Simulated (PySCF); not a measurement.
## Electronic structure of C2H7AlNO4 (doublet) in real space

Input

```
{"job": {"kind": "epr"}, "charge": 0, "multiplicity": 2}
C      0.251314     0.768334    -1.029972
O     -0.035884     1.228654     0.086730
Al    -1.069288     0.577208     1.592088
O     -1.868904    -0.639222     0.610104
O      0.178678    -0.034950     2.649735
N      0.065478     1.483818    -2.143967
O      0.794101    -0.399286    -1.249673
C      0.995349    -1.298774    -0.149716
H     -2.662237    -1.054203     0.954245
H      0.317332     0.424364     3.480541
H      0.289602     1.091695    -3.047213
H     -0.385295     2.383914    -2.070177
H      0.031787    -1.766540     0.092948
H      1.731914    -2.029183    -0.500664
H      1.355155    -0.761071     0.739521
```

Command:

```sh
OMP_NUM_THREADS=1 python cluster_run.py task.json out
```

Geometry: PBE0-D3(BJ)/def2-SVP.

Computed with PySCF, UKS B3LYP, IGLO-III on Al C N O, pcH-1 on H, non-relativistic, mean-field spin-orbit, GIAO.

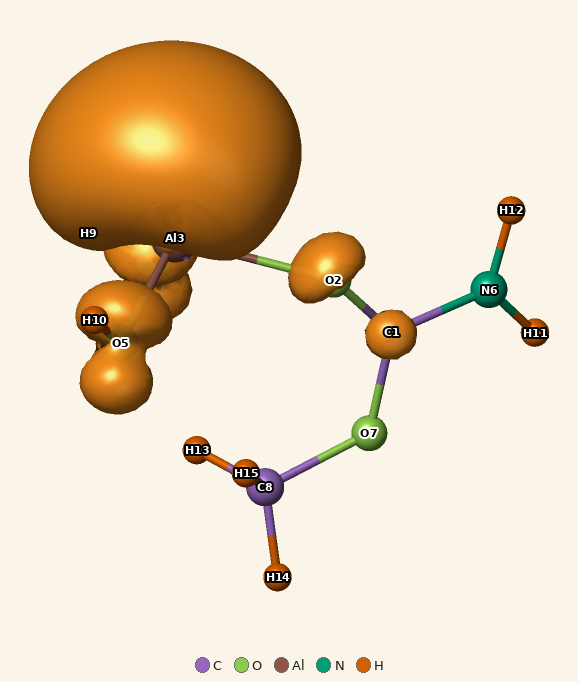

Figure 1. Isosurfaces of the spin density at +0.015 (orange) and −0.015 e/Å³ (purple), seen at a tilt.

> Which atoms carry the spin?

The unpaired spin (1 electron) lies mostly on Al3 (about 0.8) and O5 (about 0.1), in electrons by Hirshfeld's partition.

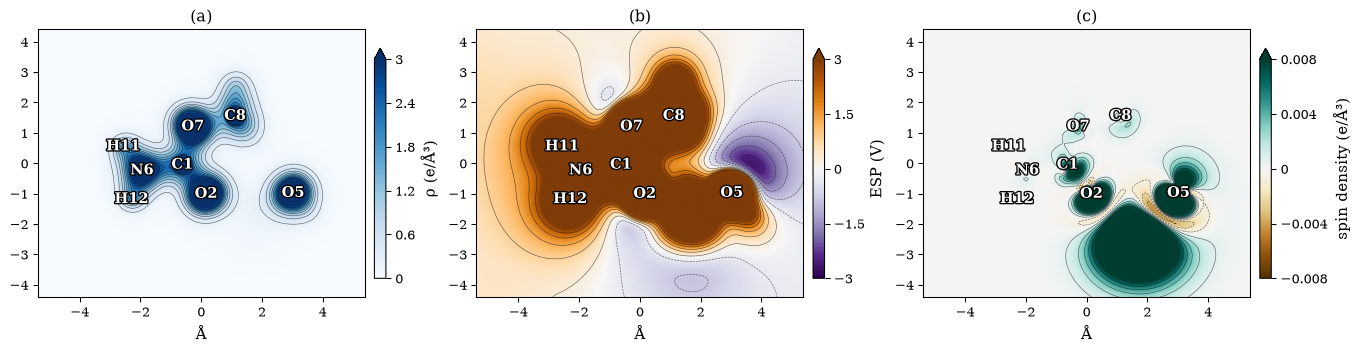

Figure 2. (a) total electron density; (b) electrostatic potential; (c) spin density (α minus β) on the plane of atoms C1, O7 and C8.

> Describe what can be read from this map.

Atoms in the plane: C, O, N and H.
C–O (1.24 Å): ρ is about 3.1 e/Å³ halfway.
C–N (1.34 Å): the density is about 2.5 e/Å³ at the midpoint.
C–O (1.31 Å): ρ at the midpoint is about 2.7 e/Å³.
C–O (1.44 Å): ρ at the midpoint is about 1.9 e/Å³, with its minimum of 1.5 e/Å³ about 0.5 Å from C.

In this plane, outside the dense part of the molecule, the potential is most negative (−2.7 V) near O5.

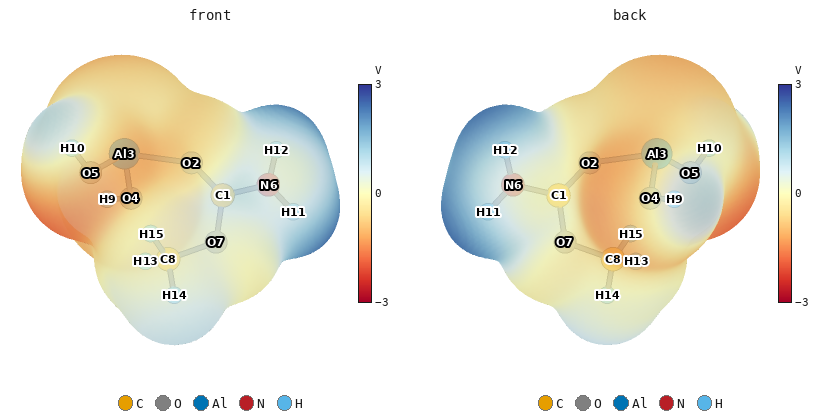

Figure 3. The electrostatic potential painted on the density surface at 0.001 e/bohr³, seen from the front and from behind; the colour scale runs from red (negative) to blue (positive).

> Where is the surface potential most negative and most positive?

The most negative region (about −1.7 V, or −39 kcal/mol for a unit charge) lies over O5, the most positive (about +2.3 V, or +53 kcal/mol for a unit charge) over H11 and H12. O5 is a likely acceptor of a hydrogen bond.

Run time: the PySCF run behind this (15 atoms in its input) took 75 s of wall time on one thread of AMD EPYC 9R45, with a peak memory of 1.4 GiB. The host was shared with other jobs, which can slow a run.
